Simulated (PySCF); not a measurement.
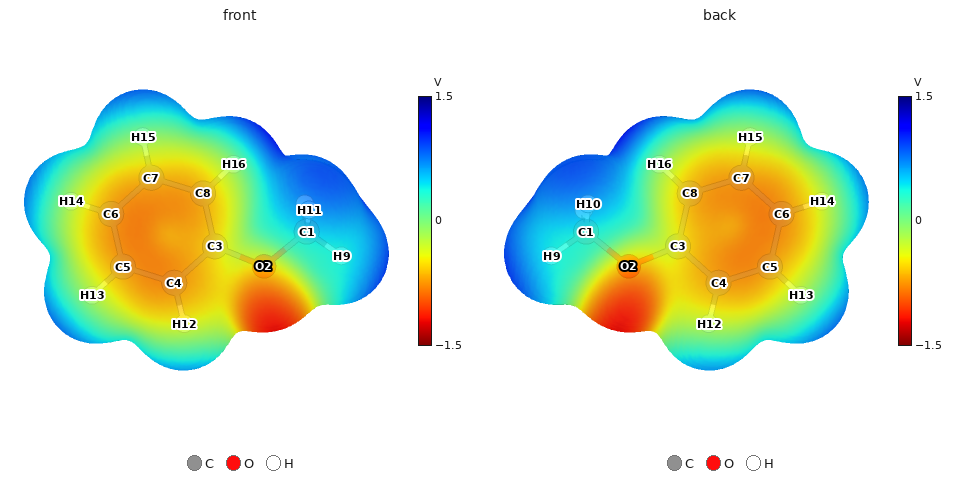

The picture shows: C₇H₈O (SMILES COc1ccccc1). The electrostatic potential painted on the density surface at 0.002 e/bohr³, seen from the front and from behind; red is negative and blue positive.

Geometry: GFN2-xTB.

Computed with PBE0/pcSseg-1, SCF density, gas phase, non-relativistic (PySCF).

Input

```
{"job": {"kind": "nmr", "xc": "PBE0", "basis": "pcSseg-1"}, "charge": 0, "multiplicity": 1}
C     -2.678492     0.143652    -0.211827
O     -1.599109    -0.563700    -0.770061
C     -0.339431    -0.285379    -0.328233
C      0.687188    -1.023631    -0.919261
C      1.997948    -0.819172    -0.543556
C      2.309965     0.124244     0.423673
C      1.294946     0.855890     1.009686
C     -0.026774     0.657904     0.643570
H     -3.570107    -0.240194    -0.705637
H     -2.759809    -0.030368     0.866376
H     -2.596483     1.219344    -0.400483
H      0.425908    -1.751910    -1.670964
H      2.781936    -1.399227    -1.007395
H      3.336319     0.285484     0.716525
H      1.525587     1.593415     1.764529
H     -0.797192     1.242590     1.121648
```

Command:

```sh
OMP_NUM_THREADS=1 python probes_run.py task.json out
```

### Describe the electrostatic potential map.

The most negative region (about −1.2 V) lies over O2, the most positive (about +1.0 V) over C1 and H16. O2 is a likely acceptor of a hydrogen bond.

Cost: a run of the PBE0/pcSseg-1 NMR shielding calculation behind this (16 atoms in its input) took 88 s of wall time on one thread of Intel Xeon at 2.5 GHz, with a peak memory of 0.79 GiB. The host was shared with other jobs.
